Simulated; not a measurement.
# Quasiparticle gap of WS2/WS2/WS2 (multilayer of trigonal-prismatic sheets), part 2 of 2

Wanted: the fundamental gap of WS2/WS2/WS2 (multilayer of trigonal-prismatic sheets) with a many-body correction, and what it costs.

PBE, then G0W0 on it, plane waves, PAW. Known limits of the many-body steps: not at the basis limit; coarse mesh for a sheet; no spin-orbit coupling.

So far. Step 3 (The PBE band structure): The gap is indirect, with the least direct gap 0.72 eV higher.

## Step 4: One-shot GW

Now the one-shot GW correction: screening in the RPA, then the self-energy of the levels asked for.

This step: G0W0 on PBE, plane waves, PAW.

Contents of input.yaml:

```yaml
crystal:
  lattice:
    - [3.1558784816, 0.0, 0.0]
    - [-1.5779392408, 2.7330709363, 0.0]
    - [0.0, 0.0, 53.8]
  atoms:
    - { symbol: W, position: [0.3333333333, 0.6666666667, 0.3870100169] }
    - { symbol: S, position: [0.6666666667, 0.3333333333, 0.4162776184] }
    - { symbol: S, position: [0.6666666667, 0.3333333333, 0.3577055322] }
    - { symbol: W, position: [0.6666666667, 0.3333333333, 0.5] }
    - { symbol: S, position: [0.3333333333, 0.6666666667, 0.5292536339] }
    - { symbol: S, position: [0.3333333333, 0.6666666667, 0.4707463661] }
    - { symbol: W, position: [0.3333333333, 0.6666666667, 0.6129899831] }
    - { symbol: S, position: [0.6666666667, 0.3333333333, 0.6422944678] }
    - { symbol: S, position: [0.6666666667, 0.3333333333, 0.5837223816] }
  periodic: [true, true, false]
kpoints:
  mp_grid: { grid: [9, 9, 1] }
hamiltonian:
  xc: pbe
scf:
  occupations: { method: fixed }
  convergence: { dr2_threshold: 1.0e-10 }
gw:
  n_empty_bands: 617
  ecut_chi: 70.0
  qp_bands: [v3, c3]
  qp_kpoints: band_edges
  screening: { model: contour_deformation }
```

Started as:

```bash
$ dft run input.yaml --threads 3 --pin off --max-ram 92160MiB --backend cuda --events-out ev --progress --plain --runs-dir out --devices 1 --max-vram 13GiB
```

Numbers of over 12 decimals in the logs are rounded to 6 here.

What it wrote:

```text
GPUs: using 1 of 1 available (devices: 1).
[...]
GPU FFT provider: cuFFT
GPU libraries: cuBLAS 13.8.2, cuFFT 12.4.0, cuSOLVER 12.3.4
Crystal: 9 atoms, lattice volume = 464.038 Å³
Basis set: ecut = 420 eV, 8963 PW (Γ)
Bands: 48, of which v1, the nominal top of the filled ones, is band 39 counted from 1 (38 counted from 0)
Symmetry: 12 space group operations
[...]
k-points: 12 of 81 (time reversal used)
[...]
GPU buffer pool allocated for 207360 grid points (all kernels)
[...]
SCF iter   1: F=—  HF=-36574.124463 eV  |F-HF|=—  |Δ(HF+E_count)|=         —  Δρ=3.19e-3  dr2=6.32e-2  ethr=1.77e-3  ⟨swp⟩=7.2  Hψ=3128  notcnv=0  defer=71
[...]
SCF iter  12: F=-36574.142713 eV  HF=-36574.142713 eV  |F-HF|=7.49e-10  |Δ(HF+E_count)|=  3.27e-10  Δρ=6.01e-8  dr2=1.75e-11  ethr=1.00e-12  ⟨swp⟩=18.4  Hψ=3342  notcnv=0
SCF 1 converged in 12 iterations: F = -36574.142713 eV  dr2 = 1.75e-11
[...]
the band table was solved once the SCF had ended and its energy, with any forces and stress, was formed, with the checks that follow a solve (3101 applications of the Hamiltonian). They found nothing against the state; the energy, forces and stress were not computed again (output.eigenvalues in the input reference)
[...]
WARN: eigensolver did not converge (k=1): 2 band(s) unlocked after 6 eigensolves, warm-restarted (20 sweeps on the last) at ethr=1.23e-11 eV (storage-precision floor; scheduled 1.00e-12 eV) (lowest unlocked band 659, counted from 0; max residual 1.62e-2 eV among the unlocked bands, 1.62e-2 eV over every band; other slots of this pass that fall short are told together in one closing line; warning suppressed until the next SCF loop or pass starts)
WARN: eigensolver did not converge in 2 slots of this pass, the one above among them; of largest residual over every band (k=1): 2 band(s) unlocked (lowest unlocked band 659, counted from 0; max residual 1.62e-2 eV among the unlocked bands, 1.62e-2 eV over every band); of lowest unlocked band (k=1): band 659
G₀W₀ screening: q 1/12
[... further progress lines ...]
[...]
SCF converged after 12 iterations
Free energy (F): -36574.142713 eV
[...]
Internal energy: -36574.142713 eV  (E = F + TS)
E sigma→0 (E₀):  -36574.142713 eV
Fermi energy:    -5.134113 eV
[...]
--- Band table (eV; the first three rows and the last of 12) ---
  k-point 0: bands = [... 35 lower, -7.0384, -6.1022, -5.5018, -5.1341, -2.7774, -2.7774, -2.7693, -2.7693, ... 5 higher]
  k-point 1: bands = [... 35 lower, -6.7115, -6.1268, -5.7084, -5.5019, -3.0879, -3.0232, -2.9260, -2.9014, ... 5 higher]
  k-point 2: bands = [... 35 lower, -6.9597, -6.4744, -6.3952, -6.3846, -3.6290, -3.3655, -3.1822, -3.0791, ... 5 higher]
  k-point 11: bands = [... 35 lower, -8.0292, -5.7929, -5.7035, -5.6222, -3.7698, -3.7564, -3.7563, -2.9129, ... 5 higher]
--- G₀W₀: contour deformation, 7 samples at zero and on the imaginary axis and 2 off it, 81 q-points, 617 empty bands' worth ---
  eigenvalues of the whole cell's RPA ε∞ on this k-mesh (on a slab, of 1 + 4πα/V) = 1.2823, 5.3810, 5.3810; static W/v taken at q = 0 is 0.326765
  band pass: the eigensolver left bands unlocked in 2 slots; of largest residual, k=1: 1 band unlocked, the lowest band 660 (counted from 1), max residual 1.62e-2 eV over all its bands; `*` marks the rows of those k-points, and any row can be off: every row's sums read bands of every k-point
  gw.qp_kpoints: band_edges: 9 of 12 stored k-points solved, in 1 pass; an edge of the gap read off the rows below is read off those points alone
    valence top: of the k-points left out ik 8 came nearest to being solved in a further pass, in band 39 (counted from 1, as in the quasiparticle table): it holds the edge there only if its correction is more favourable than any solved in that band by at least 1.060 eV; those differ by 0.108 eV
    conduction bottom: of the k-points left out ik 3 came nearest to being solved in a further pass, in band 40 (counted from 1, as in the quasiparticle table): it holds the edge there only if its correction is more favourable than any solved in that band by at least 0.560 eV; those differ by 0.171 eV
    ik  band        ε_KS         Σx   Σc(E_QP)       V_xc       Z   E_QP_lin       E_QP  E_QP is
     0    37     -6.1022   -18.2738     1.1104   -17.0196  0.7473    -6.2464    -6.2460  root
     0    38     -5.5018   -18.8974     0.9773   -17.8381  0.7519    -5.5838    -5.5837  root
     0    39     -5.1341   -19.3180     0.7082   -18.5979  0.7543    -5.1460    -5.1460  root
     0    40     -2.7774   -13.7733    -3.9624   -18.3702  0.7537    -2.1348    -2.1429  root
     0    41     -2.7774   -13.7733    -3.9624   -18.3702  0.7537    -2.1348    -2.1429  root
     0    42     -2.7693   -13.7988    -3.8974   -18.3351  0.7490    -2.1215    -2.1304  root
     1    37     -6.1268   -18.5752     1.1471   -17.2989  0.7470    -6.2564    -6.2561  root *
     1    38     -5.7084   -19.0505     1.0876   -17.8791  0.7504    -5.7924    -5.7922  root *
     1    39     -5.5019   -19.2437     0.8852   -18.3250  0.7529    -5.5354    -5.5353  root *
     1    40     -3.0879   -13.5424    -3.7227   -17.8182  0.7477    -2.5282    -2.5348  root *
     1    41     -3.0232   -13.4751    -3.7436   -17.7886  0.7462    -2.4460    -2.4532  root *
     1    42     -2.9260   -13.6486    -3.8808   -18.1338  0.7496    -2.3135    -2.3216  root *
     2    37     -6.4744   -18.9707     1.3111   -17.5482  0.7438    -6.5860    -6.5858  root
     2    38     -6.3952   -19.0636     1.3043   -17.6486  0.7436    -6.5060    -6.5057  root
     2    39     -6.3846   -19.0644     1.2775   -17.6908  0.7461    -6.4809    -6.4807  root
     2    40     -3.6290   -13.2114    -3.6355   -17.3358  0.7573    -3.1358    -3.1400  root
     2    41     -3.3655   -13.3101    -3.7047   -17.5390  0.7523    -2.8358    -2.8413  root
     2    42     -3.1822   -14.3766    -3.7478   -18.7002  0.7474    -2.5995    -2.6065  root
     5    37     -6.2968   -19.0631     1.2525   -17.7011  0.7448    -6.4066    -6.4064  root
     5    38     -6.1532   -19.2002     1.2412   -17.8642  0.7461    -6.2481    -6.2479  root
     5    39     -6.1153   -19.1953     1.1547   -17.9712  0.7486    -6.1849    -6.1848  root
     5    40     -3.6572   -13.2580    -3.5246   -17.2781  0.7571    -3.1574    -3.1617  root
     5    41     -3.4304   -13.3773    -3.6161   -17.5290  0.7528    -2.8894    -2.8949  root
     5    42     -3.1744   -13.6753    -3.7657   -18.0079  0.7508    -2.6009    -2.6076  root
     6    37     -6.6626   -19.3829     1.4620   -17.8207  0.7432    -6.7630    -6.7628  root
     6    38     -6.6199   -19.4174     1.4318   -17.8754  0.7410    -6.7303    -6.7300  root
     6    39     -6.6012   -19.4426     1.4150   -17.9289  0.7430    -6.7000    -6.6998  root
     6    40     -3.8979   -13.3211    -3.5271   -17.3224  0.7604    -3.4200    -3.4236  root
     6    41     -3.6090   -13.5353    -3.6374   -17.6967  0.7549    -3.0800    -3.0851  root
     6    42     -3.3023   -14.0072    -3.8223   -18.3893  0.7511    -2.7362    -2.7425  root
     7    37     -6.5618   -18.8511     1.5029   -17.2051  0.7487    -6.7053    -6.7049  root *
     7    38     -6.4954   -18.9953     1.4480   -17.4057  0.7461    -6.6373    -6.6370  root *
     7    39     -6.4538   -19.1161     1.4105   -17.5856  0.7481    -6.5741    -6.5739  root *
     7    40     -3.4100   -14.1574    -3.8505   -18.5246  0.7540    -2.8882    -2.8933  root *
     7    41     -3.1793   -14.3834    -3.9164   -18.8520  0.7482    -2.6204    -2.6270  root *
     7    42     -2.9230   -15.0614    -4.0487   -19.6904  0.7434    -2.3345    -2.3428  root *
     9    37     -6.4877   -19.2560     1.3002   -17.8668  0.7463    -6.5767    -6.5766  root
     9    38     -6.4607   -19.2986     1.2993   -17.8996  0.7435    -6.5606    -6.5604  root
     9    39     -6.4553   -19.3122     1.3122   -17.9090  0.7454    -6.5464    -6.5462  root
     9    40     -3.7554   -13.4910    -3.5563   -17.5111  0.7606    -3.2880    -3.2916  root
     9    41     -3.4415   -13.6026    -3.6567   -17.7631  0.7553    -2.9328    -2.9377  root
     9    42     -3.0414   -13.9462    -3.8010   -18.2818  0.7499    -2.5004    -2.5068  root
    10    37     -6.1704   -18.5927     0.9687   -17.5240  0.7520    -6.2705    -6.2703  root
    10    38     -6.0777   -18.7897     0.9318   -17.7642  0.7499    -6.1716    -6.1714  root
    10    39     -6.0060   -18.9625     0.9052   -17.9894  0.7522    -6.0740    -6.0739  root
    10    40     -3.3604   -15.5154    -3.7310   -19.7899  0.7498    -2.8113    -2.8169  root
    10    41     -3.2725   -15.6496    -3.7561   -19.9725  0.7462    -2.6992    -2.7058  root
    10    42     -3.2022   -15.8692    -3.8005   -20.2417  0.7466    -2.6235    -2.6303  root
    11    37     -5.7929   -18.5937     0.6409   -17.8794  0.7552    -5.8663    -5.8662  root
    11    38     -5.7035   -18.7706     0.6012   -18.1036  0.7528    -5.7693    -5.7692  root
    11    39     -5.6222   -18.9714     0.5744   -18.3608  0.7547    -5.6585    -5.6584  root
    11    40     -3.7698   -15.8590    -3.5171   -19.9233  0.7570    -3.2179    -3.2227  root
    11    41     -3.7564   -15.8553    -3.5057   -19.9285  0.7529    -3.1835    -3.1890  root
    11    42     -3.7563   -15.8586    -3.5058   -19.9319  0.7529    -3.1833    -3.1888  root
```

It took 2.9 min on 1 × NVIDIA H100 80GB HBM3 (shared by 6 runs) with 3 threads of AMD EPYC 7R13 (Zen 3), shared host; peak memory 3.4 GiB; 5.2 min of CPU time.

Numbers from this step:

| Quantity | Value |
| --- | --- |
| bands summed | 656 |
| plane waves in the screening matrix | 601 |
| q-points in the mesh | 81 |
| G0W0 gap on the mesh | 1.722 eV |
| k of the valence top | 0, 0, 0 |
| k of the conduction bottom | 0.1111, 0.2222, 0 |
| starting gap on the mesh | 1.236 eV |
| Z at the valence top | 0.7543 |
| Z at the conduction bottom | 0.7604 |
| least direct G0W0 gap on the computed points | 2.436 eV |

The gap on the mesh goes from 1.24 eV to 1.72 eV, a correction of +0.49 eV. Between the two edge states, bare exchange in place of the xc potential would open the gap by 4.72 eV, and correlation takes back 4.24 eV. The start differs from the 1.13 eV found before because this mesh misses an edge.

Limits: finite bands, cutoff and mesh; coarse mesh for a sheet; no spin-orbit coupling. v1 is the top filled band, c1 the lowest empty one. The levels before and after the correction (eV, zero at the valence-band top of each column):

```tsv
	conduction bottom	valence top
Kohn-Sham	1.24	0.00
G0W0	1.72	0.00
```

```tsv
	level	occupation	energy (eV)
Kohn-Sham	Γ v3	2	-0.968
Kohn-Sham	Γ v2	2	-0.368
Kohn-Sham	Γ v1	2	0.000
Kohn-Sham	Γ c1-c2	0	2.357
Kohn-Sham	Γ c3	0	2.365
Kohn-Sham	(0.111 0.222 0) v3	2	-1.529
Kohn-Sham	(0.111 0.222 0) v2	2	-1.486
Kohn-Sham	(0.111 0.222 0) v1	2	-1.467
Kohn-Sham	(0.111 0.222 0) c1	0	1.236
Kohn-Sham	(0.111 0.222 0) c2	0	1.525
Kohn-Sham	(0.111 0.222 0) c3	0	1.832
G0W0	Γ v3	2	-1.100
G0W0	Γ v2	2	-0.438
G0W0	Γ v1	2	0.000
G0W0	Γ c1-c2	0	3.003
G0W0	Γ c3	0	3.016
G0W0	(0.111 0.222 0) v3	2	-1.617
G0W0	(0.111 0.222 0) v2	2	-1.584
G0W0	(0.111 0.222 0) v1	2	-1.554
G0W0	(0.111 0.222 0) c1	0	1.722
G0W0	(0.111 0.222 0) c2	0	2.061
G0W0	(0.111 0.222 0) c3	0	2.403
```

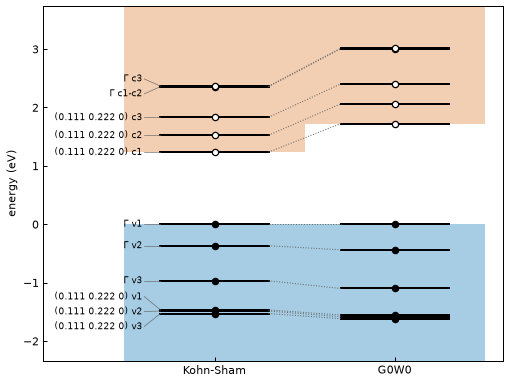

Levels before and after the correction. Shaded: valence and conduction bands. Filled marks are occupied levels, open marks empty ones.

How the two edges are built up, in eV (the quasiparticle level is the starting level plus Σx plus Σc less Vxc):

```tsv
run	edge	start	Σx	Σc	Vxc	Z	QP
G0W0	valence top	-5.13	-19.32	0.71	-18.60	0.75	-5.15
G0W0	conduction bottom	-3.90	-13.32	-3.53	-17.32	0.76	-3.42
```

The mesh misses an edge: the PBE gap is 1.24 eV on it and 1.13 eV over path and its own mesh together. Taking the shift of +0.49 eV as rigid gives 1.62 eV for the zone.

## Step 5: What spin-orbit coupling does to the gap

Spin-orbit coupling can split or shift the edges; a non-collinear run measures by how much.

This step: DFT, PBE with spin-orbit coupling, plane waves, PAW.

input.yaml, the sections that differ from step 4:

```yaml
kpoints:
  mp_grid: { grid: [9, 9, 1] }
  band_path:
    path:
      - [0.0, 0.0, 0.0]
      - [0.5, 0.0, 0.0]
      - [0.3333333333, 0.3333333333, 0.0]
      - [0.1666666667, 0.1666666667, 0.0]
    npoints: 1
scf:
  occupations: { method: fermi_dirac, width: 0.02 }
  n_extra_bands: 14
magnetization:
  noncollinear: true
  spin_orbit: true
output:
  eigenvalues: true
  forces: true
  stress: true
  write_density: true
  write_potential: true
  elf: true
  volumetric_format: npy
# crystal, hamiltonian: as in step 4
# gw: removed
```

What it wrote:

```text
[...]
GPUs: using 1 of 1 available (devices: 1).
[...]
non-collinear run that drives no moment, with spin-orbit: no starting moment large enough to seed its density (crystal.atoms[].spin), no starting occupations that ask for one, no magnetisation constraint and no magnetic field, so the semilocal B_xc is pinned to zero
[...]
GPU FFT provider: cuFFT
GPU libraries: cuBLAS 13.8.2, cuFFT 12.4.0, cuSOLVER 12.3.4
Crystal: 9 atoms, lattice volume = 464.038 Å³
Basis set: ecut = 420 eV, 8963 PW (Γ), exchange–correlation on 48×48×720 points (8 copies of the dense FFT grid, shifted against one another)
Bands: 92, of which v1, the nominal top of the filled ones, is band 78 counted from 1 (77 counted from 0)
Symmetry: 12 space group operations + 12 with time reversal
[...]
k-points: 12 of 81 (time reversal used)
Projection manifold: j_resolved (fully-relativistic pseudo-atomic orbitals)
[...]
GPU buffer pool allocated for 207360 grid points (all kernels)
[...]
SCF iter   1: F=—  HF=-36649.097437 eV  |F-HF|=—  |Δ(HF+E_count)|=         —  Δρ=2.73e-2  dr2=3.77e0  dr2_m=0.00e0 (ungated)  ethr=3.10e-3  |M|=0.00e0 ∫|m|=0.00e0 μB  |m|>n=0.0e0 m-floor=0.0e0 τ_xc=0.0e0  β_m=0.30  ⟨swp⟩=11.5  Hψ=7852  notcnv=0
[...]
spin=Noncollinear: Resta preconditioning applied to the charge; magnetization (m_x, m_y, m_z) channels mix plain (no charge-response kernel on spin).
[...]
site 5: m = (+0.0000, +0.0000, +0.0000) μB, |m| = 0.0000 μB  (R = 0.99 Å)
  site 6: m = (+0.0000, +0.0000, +0.0000) μB, |m| = 0.0000 μB  (R = 0.99 Å)
  site 7: m = (+0.0000, +0.0000, +0.0000) μB, |m| = 0.0000 μB  (R = 0.99 Å)
  site 8: m = (+0.0000, +0.0000, +0.0000) μB, |m| = 0.0000 μB  (R = 0.99 Å)
Free energy (F): -36647.961440 eV
[...]
Internal energy: -36647.961440 eV  (E = F + TS)
E sigma→0 (E₀):  -36647.961440 eV
Fermi energy:    -4.547992 eV
[...]
--- Forces (eV/Å), atoms counted from 1 ---
  atom   1  W     -0.00000000     0.00000000    -0.08932341
  atom   2  S     -0.00000000    -0.00000000    -0.02021302
  atom   3  S      0.00000000    -0.00000000    -0.11667462
  atom   4  W     -0.00000000    -0.00000000    -0.00000000
  atom   5  S      0.00000000     0.00000000    -0.00179639
  atom   6  S      0.00000000     0.00000000     0.00179639
  atom   7  W     -0.00000000     0.00000000     0.08932341
  atom   8  S     -0.00000000    -0.00000000     0.11667462
  atom   9  S      0.00000000    -0.00000000     0.02021302
  max |Σ_I F_I| component: 1.39e-17 eV/Å
--- 2D stress c σ (N/m, compression-positive) ---
        6.693843       0.000000       0.000000
       -0.000000       6.693843       0.000000
        0.000000       0.000000       0.000000
  P = ½ c Tr σ = 6.6938 N/m
--- Band table (eV; the first three rows and the last of 12) ---
  k-point 0: bands = [... 74 lower, -5.4809, -5.4809, -5.1142, -5.1142, -2.8680, -2.8680, -2.8503, -2.8503, ... 10 higher]
  k-point 1: bands = [... 74 lower, -5.6917, -5.6917, -5.4842, -5.4842, -3.1589, -3.1589, -3.1028, -3.1028, ... 10 higher]
  k-point 2: bands = [... 74 lower, -6.3751, -6.3751, -6.3624, -6.3624, -3.6662, -3.6662, -3.4277, -3.4277, ... 10 higher]
  k-point 11: bands = [... 74 lower, -5.9035, -5.4876, -5.4859, -5.4616, -3.8185, -3.8046, -3.7985, -3.7755, ... 10 higher]
[key lines of the parts left out:]
SCF converged after 11 iterations
Magnetization: |M| = 0.0000 μB,  M = (+0.0000, +0.0000, +0.0000) μB
```

The job ended after 11 s (1 × NVIDIA H100 80GB HBM3 (shared by 6 runs) with 3 threads; peak memory 1.5 GiB; 19 s of CPU time).

This step gave:

```yaml
gap: 1.079 eV
valence_top_at: Γ
conduction_bottom_at: k = (0.167, 0.167, 0.000)
least_direct_gap: 1.643 eV
cell_height: 53.80 Å
thickness_between_outer_atoms: 15.31 Å
ionisation_potential_top_face: 5.114 eV
electron_affinity_top_face: 4.035 eV
```

The gap stands −0.06 eV against PBE.

With spin-orbit coupling the PBE gap goes from 1.134 eV to 1.079 eV, a change of −0.055 eV, read at the same corners and edge points and on the mesh. Added to the G0W0 gap, 1.621 eV (1.722 eV on the mesh, less 0.102 eV for edges off it), it gives 1.565 eV.

## Step 6: Outcome

| Item | Value |
| --- | --- |
| PBE gap | 1.13 eV, indirect |
| G0W0 gap on the mesh | 1.72 eV, from k = Γ to k = (0.111, 0.222, 0.000) |
| G0W0 gap over the zone (rigid shift) | 1.62 eV |
| with the spin-orbit change | 1.57 eV |
| GW settings | 9×9×1 mesh, 617 empty bands, screening to 70 eV |
| known limits | not at the basis limit; coarse mesh for a sheet |

In words: The correction moves the gap on the mesh from 1.24 eV to 1.72 eV (+0.49 eV): the valence edge shifts by −0.01 eV and the conduction edge by +0.47 eV on the run's own scale; in a sheet such absolute shifts are far from their band limit. Z is 0.75 and 0.76 at the edges, as usual for well-defined quasiparticles. The GW step took 2.9 min, about 15 times the 12 s of the PBE step. The run is at finite bands, cutoff and mesh; with a second rung (285 bands and 38 eV gave 1.67 eV, 656 bands and 70 eV 1.72 eV), a line in one over the bands estimates the limit at 1.76 eV on this mesh. The mesh in the plane is coarse for a sheet; gap and any exciton binding can still move on denser ones.

[Paths, hosts, dates, memory and timing lines, banners, echoed tables and standing remarks are left out of the program output.]

[Logs are printed without paths, hosts, clocks, repeated set-up lines and the standing remarks that a program may print on its own settings, such as how far it seeks lower states.]

[Runs of the session that timed out or met a known fault of the program may be left out.]

[Cells called generated may have been cut or substituted from an entry of the Crystallography Open Database or the Materials Project.]

[Hosts, paths, dates, database ids (printed as entryN), source tags and the programs' standing remarks are cut or masked in the printed files.]
